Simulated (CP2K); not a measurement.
# C 1s spectrum of vinyl fluoride

The C K edge of one free molecule of vinyl fluoride (C₂H₃F), computed by linear-response time-dependent DFT in CP2K (PBE with 45 % exact exchange, aug-cc-pVTZ basis) at a relaxed geometry; the core level is corrected by the GW2X method. Each line is drawn as a Gaussian of 0.4 eV full width. Dashed lines mark the ionisation thresholds.

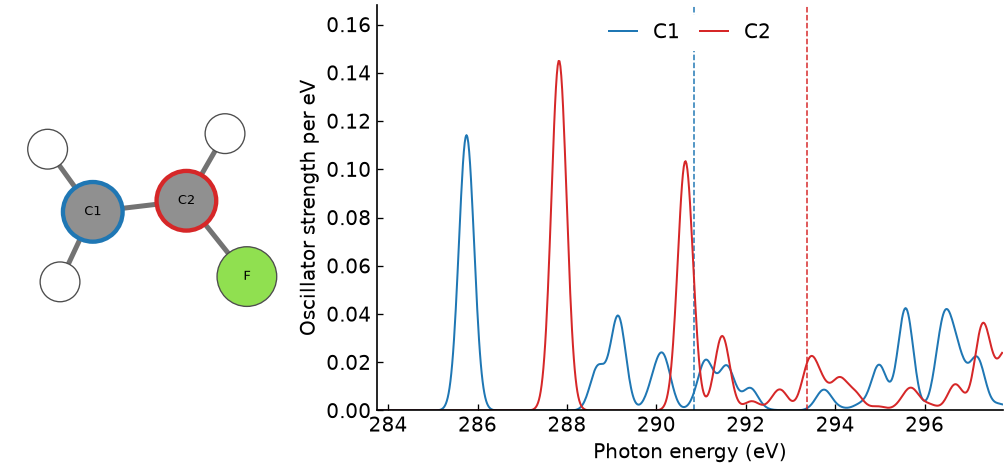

The first maxima lie at 285.8 eV for C1 (bonded to C and two H) and 287.8 eV for C2 (bonded to C, F and H). The level of C2 is the deepest: its ionisation energy, 293.4 eV, exceeds that of C1 by 2.5 eV. Against measured spectra such C 1s lines come out up to 2.5 eV too high, by how much varies from molecule to molecule. Vibrations aren't included. Above the threshold the continuum is cut into single lines by the finite basis, so their positions mean little.

Measured cost: 28 s on 2 threads of Arm Neoverse V2, shared host (CP2K, core-level spectrum, PBEh(45%), all-electron, C2H3F, 6 atoms, basis aug-cc-pVTZ).
